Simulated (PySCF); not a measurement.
**C₄H₁₀BF₃Si₂: density, localisation and related maps**

```xyz
20

C    -1.4427    2.2619    0.3781
C    -0.6050    1.4343   -0.2345
Si   -0.8891   -0.3976   -0.5452
C     0.5520   -1.4930    0.0598
B     1.8083   -1.0805   -0.7593
Si    3.0374    0.3097   -0.1278
C    -2.4231   -0.9297    0.5466
F    -2.2657   -0.6585    1.8589
F    -2.6782   -2.2527    0.4704
F    -3.5647   -0.3131    0.1766
H    -2.3987    1.9402    0.7559
H    -1.2079    3.3040    0.5288
H     0.3392    1.8317   -0.5899
H    -1.3357   -0.6959   -1.9121
H     0.2431   -2.5290   -0.0961
H     0.6450   -1.3313    1.1363
H     1.9576   -1.5973   -1.8037
H     2.6361    0.9589    1.1315
H     4.4069   -0.1714    0.1112
H     3.1799    1.4200   -1.0886
```

Geometry: GFN2-xTB.

Method: PBE0/pcSseg-1, SCF density, gas phase, non-relativistic (PySCF).

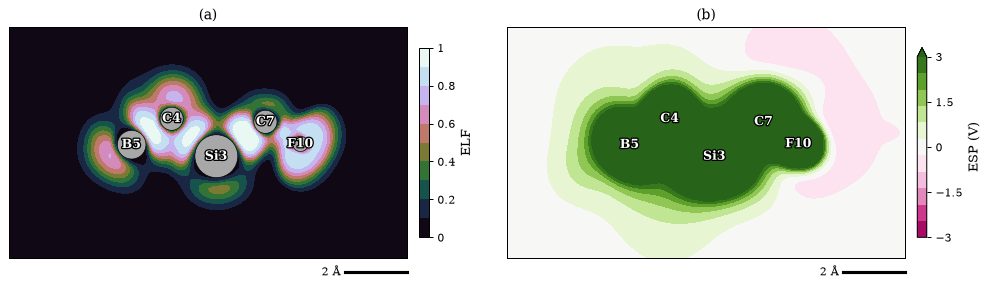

Figure 1. (a) electron localisation function; (b) electrostatic potential on the plane of atoms Si3, C7 and F10. Grey discs cover the atomic cores in the ELF map.

Interpret the plot.

Answer. The plane passes through Si, C, B and F nuclei.
C–F (1.35 Å): the ELF peaks at about 0.85 between the atoms, as expected for a shared but strongly polarised pair.
C–B (1.56 Å): the ELF peaks at about 0.95 between the atoms; localised, covalent bonding.
C–Si (1.91 Å): the ELF peaks at about 0.95 between the atoms (a covalent bond).
C–Si (1.96 Å): the ELF peaks at about 1 between the atoms: a covalent bond.
The ELF also peaks beside F10, away from the bonds: lone-pair regions.
In this plane, outside the dense part of the molecule, the potential is most negative (−0.7 V) near F10.

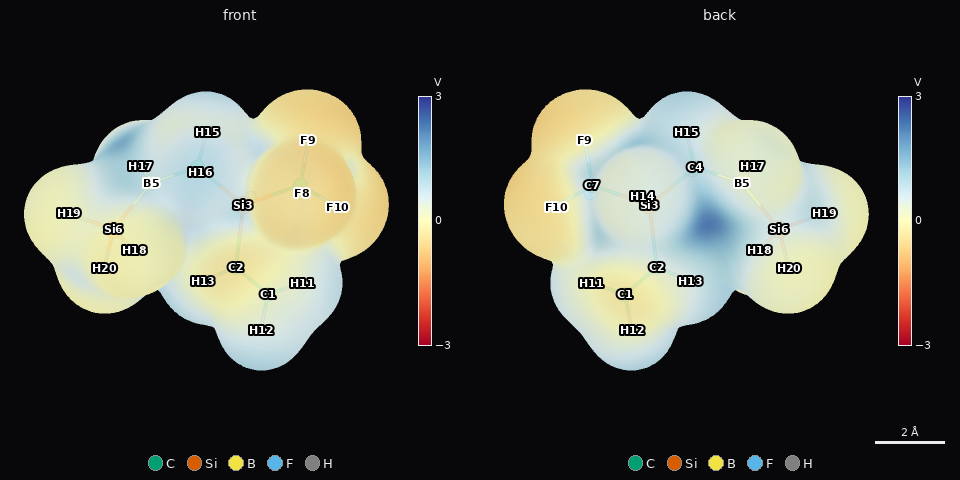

Figure 2. The electrostatic potential painted on the density surface at 0.002 e/bohr³, seen from the front and from behind; the colour scale runs from red (negative) to blue (positive).

Describe the electrostatic potential map.

Answer. The most negative region (about −0.7 V) lies over F8, F9 and F10, the most positive (about +2.1 V) over Si3 and B5.

How polar is the molecule by this calculation?

Answer. Its dipole moment is 1.39 D.

Run time: the PBE0/pcSseg-1 NMR shielding run behind this (20 atoms in its input) took 3.1 min of wall time on one thread of Intel Xeon at 2.5 GHz, with a peak memory of 1.1 GiB. The host was shared with other jobs, which can slow a run.
